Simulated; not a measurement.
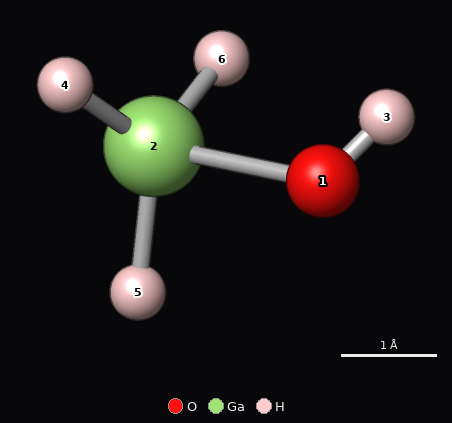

Fig. 1: The structure as given in the input (ball-and-stick view, seen at a tilt; atoms are numbered from 1 in the order of the input). Sticks mark near contacts. Bond lengths as drawn: Ga–H 1.57 to 1.58 Å, Ga–O 2.18 Å and H–O 0.96 Å.

**GaH4O: geometry relaxation**

GaH4O, multiplicity 2, computed with B3LYP/def2-SVP, UKS.

Figures and captions count atoms from 1; the log counts them from 0 in places.

Input:
```yaml
crystal:
  periodic: [false, false, false]
  atoms:
    - {symbol: O, position_ang: [-0.772200, -0.233700, 0.097500]}
    - {symbol: Ga, position_ang: [0.882100, -0.551000, 1.475200]}
    - {symbol: H, position_ang: [-1.323900, -1.014800, 0.010100]}
    - {symbol: H, position_ang: [0.306600, 0.146600, 2.760300]}
    - {symbol: H, position_ang: [1.885600, 0.253500, 0.552600]}
    - {symbol: H, position_ang: [0.870300, -2.125600, 1.370900]}
basis:
  gaussian: {orbitals: def2-SVP}
relax: {}
hamiltonian: {xc: {name: B3LYP}}
magnetization: {spin_polarized: true, initial_magnetization: 1}
```

Run on 1 thread of Arm Neoverse V1, 24 GiB of memory available, shared host.

Command:
```bash
dft run molecule.yaml --threads 1 --pin off --max-ram 3480MiB --events-out events.jsonl --progress --plain --runs-dir runs
```

The program's output:
```
The last accepted step is kept in runs//last_step.txt (removed where the run ends without a failure and the disk answers)
Functional definition: B3LYP
  name "B3LYP"
  parameter a0 = 0.2
  parameter ax = 0.72
  parameter ac = 0.81
  exchange = (1 - a0 - ax)*slater_x + ax*b88_x + a0*exact_x
  correlation = (1 - ac)*vwn_rpa_c + ac*lyp_c
697 factors; integrals over basis functions are off by at most 3.6e-4 eV
mean field evaluation 1: about -54472.1983 eV, gradient 4.4e1 eV
mean field evaluation 2: about -54356.7676 eV, gradient 1.3e2 eV
mean field evaluation 4: about -54477.0927 eV, gradient 2.7e1 eV
mean field evaluation 8: about -54480.5968 eV, gradient 1.9e-1 eV
mean field evaluation 16: about -54480.5959 eV, gradient 1.9e-2 eV
mean field evaluation 32: about -54480.3024 eV, gradient 1.5e0 eV
mean field -54480.59594603 eV, -2002.1249727424 hartree, gradient 2.4e-5 eV, S^2 0.755773; 4 other end points of the search recorded, 0 dependent functions left out
the calculation of the forces begins
reference -54480.59616886 eV, -2002.1249809312 hartree; 22, 21 occupied and 44, 45 virtual orbitals, 697 factors
relax step   1: F+E_penalty+E_count = -54480.59594603 eV  Δ(F+E_penalty+E_count) = +0.000e0 eV  max|allowed force component| = 1.187e0 eV/Å  Δτ_max = 0.0000 Å  (70 SCF iters, accepted)
these checks for a lower state are left out or cut short: starts, cluster_reference, orbital_swaps, neighbouring_geometries, increment
697 factors; integrals over basis functions are off by at most 3.6e-4 eV
mean field -54480.74493317 eV, -2002.1304479188 hartree, gradient 1.2e-5 eV, S^2 0.758252; 0 other end points of the search recorded, 0 dependent functions left out
[... from here on the field's lines of each further geometry are left out, up to the last ...]
relax step   2: F+E_penalty+E_count = -54480.74493317 eV  Δ(F+E_penalty+E_count) = -1.490e-1 eV  max|allowed force component| = 1.009e0 eV/Å  Δτ_max = 0.1404 Å  (46 SCF iters, accepted)
relax step   3: F+E_penalty+E_count = -54480.72361219 eV  Δ(F+E_penalty+E_count) = +2.132e-2 eV  max|allowed force component| = 3.413e0 eV/Å  Δτ_max = 0.1947 Å  (39 SCF iters, rejected (line search))
relax step   4: F+E_penalty+E_count = -54480.92896479 eV  Δ(F+E_penalty+E_count) = -1.840e-1 eV  max|allowed force component| = 6.747e-1 eV/Å  Δτ_max = 0.0948 Å  (35 SCF iters, accepted)
relax step   5: F+E_penalty+E_count = -54481.01848127 eV  Δ(F+E_penalty+E_count) = -8.952e-2 eV  max|allowed force component| = 6.134e-1 eV/Å  Δτ_max = 0.0992 Å  (34 SCF iters, accepted)
relax step   6: F+E_penalty+E_count = -54481.10650962 eV  Δ(F+E_penalty+E_count) = -8.803e-2 eV  max|allowed force component| = 3.152e-1 eV/Å  Δτ_max = 0.1477 Å  (33 SCF iters, accepted)
relax step   7: F+E_penalty+E_count = -54481.16329986 eV  Δ(F+E_penalty+E_count) = -5.679e-2 eV  max|allowed force component| = 2.764e-1 eV/Å  Δτ_max = 0.1956 Å  (32 SCF iters, accepted)
relax step   8: F+E_penalty+E_count = -54481.16220727 eV  Δ(F+E_penalty+E_count) = +1.093e-3 eV  max|allowed force component| = 2.474e-1 eV/Å  Δτ_max = 0.1953 Å  (32 SCF iters, rejected (line search))
relax step   9: F+E_penalty+E_count = -54481.17994851 eV  Δ(F+E_penalty+E_count) = -1.665e-2 eV  max|allowed force component| = 1.575e-1 eV/Å  Δτ_max = 0.0824 Å  (31 SCF iters, accepted)
relax step  10: F+E_penalty+E_count = -54481.17648497 eV  Δ(F+E_penalty+E_count) = +3.464e-3 eV  max|allowed force component| = 1.309e-1 eV/Å  Δτ_max = 0.0824 Å  (31 SCF iters, rejected (line search))
relax step  11: F+E_penalty+E_count = -54481.18410076 eV  Δ(F+E_penalty+E_count) = -4.152e-3 eV  max|allowed force component| = 4.541e-2 eV/Å  Δτ_max = 0.0401 Å  (27 SCF iters, accepted)
relax step  12: F+E_penalty+E_count = -54481.18269102 eV  Δ(F+E_penalty+E_count) = +1.410e-3 eV  max|allowed force component| = 9.321e-2 eV/Å  Δτ_max = 0.0238 Å  (28 SCF iters, rejected (line search))
relax step  13: F+E_penalty+E_count = -54481.18415317 eV  Δ(F+E_penalty+E_count) = -5.240e-5 eV  max|allowed force component| = 9.160e-2 eV/Å  Δτ_max = 0.0119 Å  (28 SCF iters, accepted)
relax step  14: F+E_penalty+E_count = -54481.18443952 eV  Δ(F+E_penalty+E_count) = -2.863e-4 eV  max|allowed force component| = 2.092e-2 eV/Å  Δτ_max = 0.0107 Å  (28 SCF iters, accepted)
the calculation of the forces begins
reference -54481.18472565 eV, -2002.1466099943 hartree; 22, 21 occupied and 44, 45 virtual orbitals, 697 factors
relax step  15: F+E_penalty+E_count = -54481.18449796 eV  Δ(F+E_penalty+E_count) = -5.844e-5 eV  max|allowed force component| = 2.713e-3 eV/Å  Δτ_max = 0.0027 Å  (24 SCF iters, accepted)
697 factors; integrals over basis functions are off by at most 4.0e-4 eV
mean field evaluation 128: about -54481.1845 eV, gradient 2.5e-5 eV
```

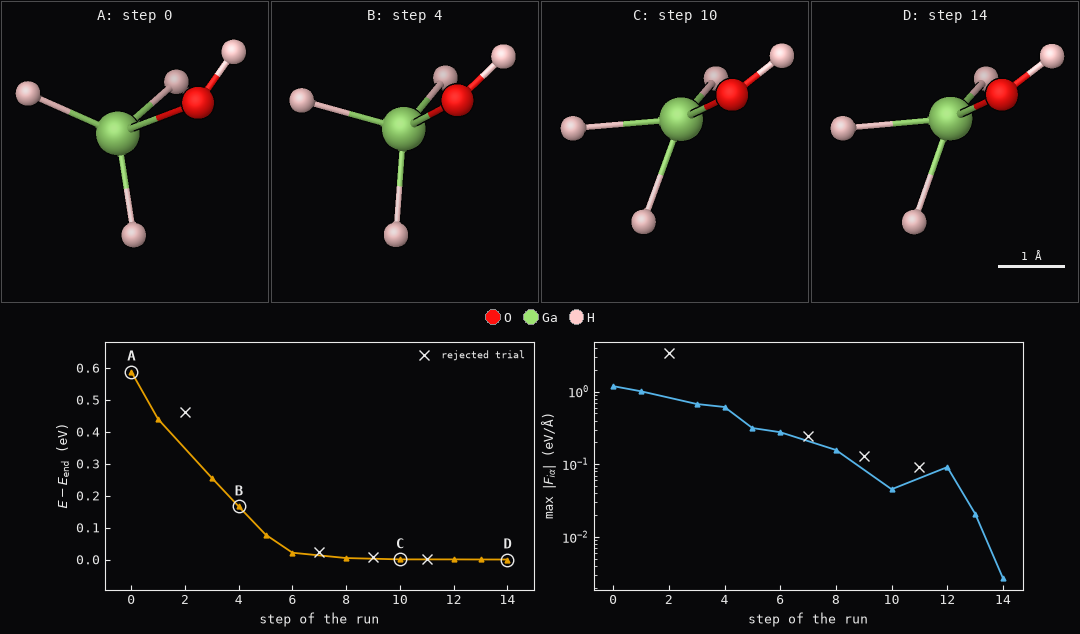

Fig. 2: Frames of the relaxation (ball-and-stick view, seen at a tilt) above the curves, on which the letters mark them (the first geometry is step 0 here and step 1 in the log).

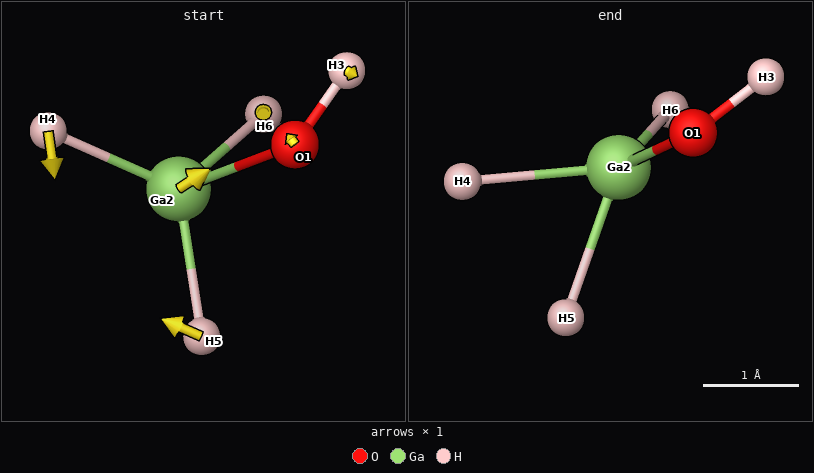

Fig. 3: Before (left) and after (right) the relaxation, at one scale (ball-and-stick view, seen at a tilt). The yellow arrows give the displacements, at true length. After 14 geometry steps the energy has fallen by 0.589 eV. The largest force component goes from 1.2 to 0.0027 eV/Å. The line search rejected the trial steps at points 2, 7, 9, 11 (counted from 0) and went back. H4 moves most after the best rigid fit: 0.54 Å. By element the largest moves are H 0.54 Å, Ga 0.43 Å, O 0.16 Å. Distances before and after: O1–Ga2 2.176 → 1.804 Å, Ga2–H4 1.571 → 1.679 Å, Ga2–H5 1.583 → 1.679 Å, Ga2–H6 1.578 → 1.561 Å. Among the angles that change: H4–Ga2–H5 118.9° → 65.4°, O1–Ga2–H6 95.6° → 121.2°, O1–Ga2–H5 92.2° → 106.8°. (Atoms are counted from 1 in the order of the input.)

```
mean field -54481.18449796 eV, -2002.1466016269 hartree, gradient 2.5e-5 eV, S^2 0.758726; 1 other end points of the search recorded, 0 dependent functions left out
the calculation of the forces begins
reference -54481.18472565 eV, -2002.1466099943 hartree; 22, 21 occupied and 44, 45 virtual orbitals, 697 factors
Total energy: -54481.18472565 eV, -2002.1466099943 hartree
Atom 0 at    -0.834381    -0.273340     0.239544 Å, force    -0.000882    -0.000148    -0.000409 eV/Å
Atom 1 at     0.587463    -0.760003     1.238208 Å, force     0.001204    -0.002713     0.000359 eV/Å
Atom 2 at    -1.340866    -1.001289    -0.143837 Å, force     0.000401     0.000387     0.000036 eV/Å
Atom 3 at     0.716484     0.363380     2.478989 Å, force     0.000108     0.000265     0.000326 eV/Å
Atom 4 at     1.768861     0.409499     1.003306 Å, force    -0.000311    -0.000355    -0.000022 eV/Å
Atom 5 at     0.950938    -2.263246     1.450390 Å, force    -0.000519     0.002564    -0.000290 eV/Å
Dipole moment:     0.036148    -0.234318     0.018634 e Å
```

Trajectory as extended XYZ (Å, eV, eV/Å), 15 frames, from step=1 to step=15:
```
6
Properties=species:S:1:pos:R:3:forces:R:3 step=1 energy=-54480.59595
O    -0.7722   -0.2337    0.0975    1.1028   0.7860   0.7435
Ga    0.8821   -0.5510    1.4752   -0.5845  -0.2638  -1.1870
H    -1.3239   -1.0148    0.0101   -0.4649  -0.8189  -0.0832
H     0.3066    0.1466    2.7603   -0.1029   0.1899   0.1971
H     1.8856    0.2535    0.5526    0.0703   0.1846   0.1285
H     0.8703   -2.1256    1.3709   -0.0208  -0.0777   0.2011
6
Properties=species:S:1:pos:R:3:forces:R:3 step=2 energy=-54480.74493
O    -0.8171   -0.1738    0.2162    0.4761  -1.0089   0.3710
Ga    0.8610   -0.5857    1.3984   -0.9037  -0.3220  -0.9057
H    -1.2425   -1.0439   -0.0249    0.3399   0.8411   0.2345
H     0.3066    0.1571    2.6886   -0.0473   0.2531   0.1981
H     1.8965    0.2939    0.5689    0.0273   0.0750   0.0944
H     0.8439   -2.1727    1.4193    0.1077   0.1617   0.0077
6
Properties=species:S:1:pos:R:3:forces:R:3 step=3 energy=-54480.72361 accepted=F
O    -0.6770   -0.1947    0.3497   -3.4128  -0.8188  -2.3806
Ga    0.7229   -0.6127    1.2780    2.2830  -1.4522   1.1300
H    -1.1568   -1.0223    0.0279    0.5707   1.5345   0.4877
H     0.2817    0.1878    2.6222    0.2044   0.3854   0.3424
H     1.8505    0.3072    0.5855    0.1731   0.2424   0.3161
H     0.8272   -2.1902    1.4032    0.1815   0.1088   0.1043
6
Properties=species:S:1:pos:R:3:forces:R:3 step=4 energy=-54480.92896
O    -0.7700   -0.1966    0.2468    0.2036  -0.6624   0.1780
Ga    0.7915   -0.6027    1.3363   -0.5857  -0.3558  -0.6747
H    -1.2395   -1.0266   -0.0131    0.2616   0.5988   0.1897
H     0.3173    0.1754    2.6783    0.0501   0.2282   0.0677
H     1.8924    0.3035    0.5956   -0.0187   0.1264   0.1871
H     0.8568   -2.1780    1.4229    0.0891   0.0649   0.0521
6
Properties=species:S:1:pos:R:3:forces:R:3 step=5 energy=-54481.01848
O    -0.7363   -0.2160    0.2689   -0.6134  -0.1792  -0.4013
Ga    0.7305   -0.6417    1.2684    0.3891  -0.3573   0.0173
H    -1.2416   -1.0062   -0.0046    0.0611   0.3202   0.0678
H     0.3468    0.2054    2.6518    0.1583   0.1663  -0.0417
H     1.8783    0.3310    0.6464   -0.0787   0.0689   0.2939
H     0.8708   -2.1975    1.4357    0.0838  -0.0191   0.0640
6
Properties=species:S:1:pos:R:3:forces:R:3 step=6 energy=-54481.10651
O    -0.7612   -0.2282    0.2444   -0.1930  -0.3152  -0.1005
Ga    0.7115   -0.7011    1.2242    0.0050  -0.0976  -0.0814
H    -1.3024   -0.9956   -0.0169    0.0842   0.2756   0.0296
H     0.4393    0.2661    2.5795    0.1281   0.0962  -0.0214
H     1.8583    0.3778    0.7850   -0.0690  -0.0278   0.1792
H     0.9030   -2.2440    1.4504    0.0447   0.0688  -0.0055
6
Properties=species:S:1:pos:R:3:forces:R:3 step=7 energy=-54481.16330
O    -0.8025   -0.2607    0.2302   -0.1925  -0.1389  -0.1613
Ga    0.6510   -0.7513    1.1756    0.1350   0.1119   0.2764
H    -1.3498   -1.0035   -0.0676    0.0426   0.1412   0.0054
H     0.6031    0.3522    2.5162    0.1016  -0.0815  -0.1503
H     1.8176    0.4067    0.9633   -0.1126  -0.0865   0.0640
H     0.9291   -2.2684    1.4489    0.0259   0.0539  -0.0342
6
Properties=species:S:1:pos:R:3:forces:R:3 step=8 energy=-54481.16221 accepted=F
O    -0.8308   -0.2829    0.2036    0.0449  -0.0521   0.1124
Ga    0.5811   -0.7708    1.2211   -0.0898   0.0575   0.0082
H    -1.3620   -1.0181   -0.1323    0.0448   0.0496   0.0179
H     0.7797    0.4205    2.4684   -0.1343  -0.2474  -0.1167
H     1.7314    0.4052    1.0834    0.1577   0.0929  -0.0968
H     0.9491   -2.2788    1.4224   -0.0234   0.0995   0.0749
6
Properties=species:S:1:pos:R:3:forces:R:3 step=9 energy=-54481.17995
O    -0.8225   -0.2683    0.2190    0.0822  -0.0425   0.0474
Ga    0.6198   -0.7507    1.2005   -0.1575  -0.0369   0.0353
H    -1.3551   -1.0069   -0.1051   -0.0013   0.0161  -0.0182
H     0.6820    0.3540    2.4926    0.0241   0.0016  -0.0327
H     1.7822    0.4042    1.0053    0.0438   0.0650  -0.0113
H     0.9421   -2.2573    1.4543    0.0086  -0.0032  -0.0205
6
Properties=species:S:1:pos:R:3:forces:R:3 step=10 energy=-54481.17649 accepted=F
O    -0.7994   -0.2783    0.2235   -0.1229  -0.0192   0.0287
Ga    0.5834   -0.7800    1.2683    0.0311   0.1309  -0.0948
H    -1.3594   -0.9801   -0.1354    0.0813   0.0090   0.0139
H     0.7112    0.3838    2.4778   -0.0123  -0.1098  -0.0470
H     1.7453    0.4121    0.9947    0.0363  -0.0248   0.0281
H     0.9675   -2.2826    1.4378   -0.0136   0.0138   0.0710
6
Properties=species:S:1:pos:R:3:forces:R:3 step=11 energy=-54481.18410
O    -0.8321   -0.2748    0.2360   -0.0160  -0.0419  -0.0201
Ga    0.5953   -0.7617    1.2278   -0.0403   0.0065   0.0139
H    -1.3491   -1.0004   -0.1408    0.0454   0.0426   0.0314
H     0.7178    0.3634    2.4770   -0.0033  -0.0100  -0.0056
H     1.7672    0.4137    1.0118    0.0063  -0.0043  -0.0122
H     0.9494   -2.2651    1.4548    0.0078   0.0072  -0.0074
6
Properties=species:S:1:pos:R:3:forces:R:3 step=12 energy=-54481.18269 accepted=F
O    -0.8242   -0.2633    0.2306   -0.0053  -0.0099   0.0253
Ga    0.5847   -0.7648    1.2373    0.0702   0.0932   0.0256
H    -1.3333   -1.0024   -0.1232   -0.0870  -0.0337  -0.0801
H     0.7065    0.3622    2.4745    0.0140  -0.0024   0.0088
H     1.7634    0.4073    1.0015    0.0143  -0.0015   0.0122
H     0.9513   -2.2640    1.4460   -0.0062  -0.0456   0.0081
6
Properties=species:S:1:pos:R:3:forces:R:3 step=13 energy=-54481.18415
O    -0.8319   -0.2766    0.2393    0.0047   0.0916   0.0058
Ga    0.5904   -0.7564    1.2372    0.0142  -0.0768   0.0146
H    -1.3391   -1.0040   -0.1401   -0.0379  -0.0618  -0.0299
H     0.7163    0.3649    2.4796   -0.0003   0.0048   0.0089
H     1.7694    0.4121    1.0046    0.0098   0.0052  -0.0049
H     0.9434   -2.2650    1.4460    0.0094   0.0371   0.0055
6
Properties=species:S:1:pos:R:3:forces:R:3 step=14 energy=-54481.18444
O    -0.8351   -0.2715    0.2406    0.0082  -0.0207   0.0028
Ga    0.5872   -0.7620    1.2378    0.0037   0.0209   0.0065
H    -1.3394   -1.0002   -0.1444   -0.0046   0.0063  -0.0013
H     0.7162    0.3639    2.4784    0.0013  -0.0086  -0.0060
H     1.7673    0.4098    1.0024   -0.0031  -0.0071   0.0027
H     0.9523   -2.2650    1.4518   -0.0055   0.0093  -0.0046
6
Properties=species:S:1:pos:R:3:forces:R:3 step=15 energy=-54481.18450
O    -0.8344   -0.2733    0.2395   -0.0009  -0.0001  -0.0004
Ga    0.5875   -0.7600    1.2382    0.0012  -0.0027   0.0004
H    -1.3409   -1.0013   -0.1438    0.0004   0.0004   0.0000
H     0.7165    0.3634    2.4790    0.0001   0.0003   0.0003
H     1.7689    0.4095    1.0033   -0.0003  -0.0004   0.0000
H     0.9509   -2.2632    1.4504   -0.0005   0.0026  -0.0003
```

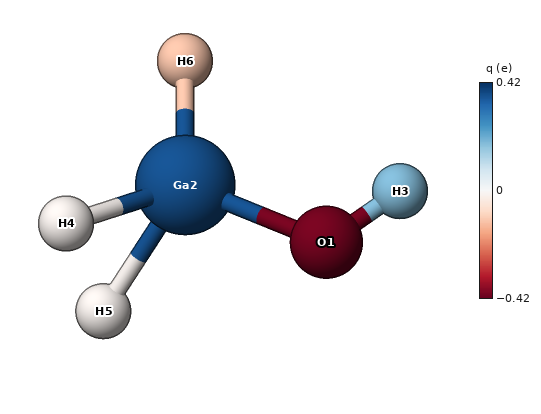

Fig. 4: Mulliken charges, as the colour of each atom (ball-and-stick view, seen at a tilt; atoms are numbered from 1 in the order of the input). By element: O −0.40, Ga +0.36 and H −0.12 to +0.18 e.

Results in brief:

```tsv
quantity	value
outcome	converged
total energy	−2002.146610 hartree
basis functions	66
largest force	0.003 eV/Å
⟨S²⟩	0.759
SCF solution under orbital rotations	stable
dipole moment	1.14 D
wall time	47 s
peak memory	0.16 GiB
```
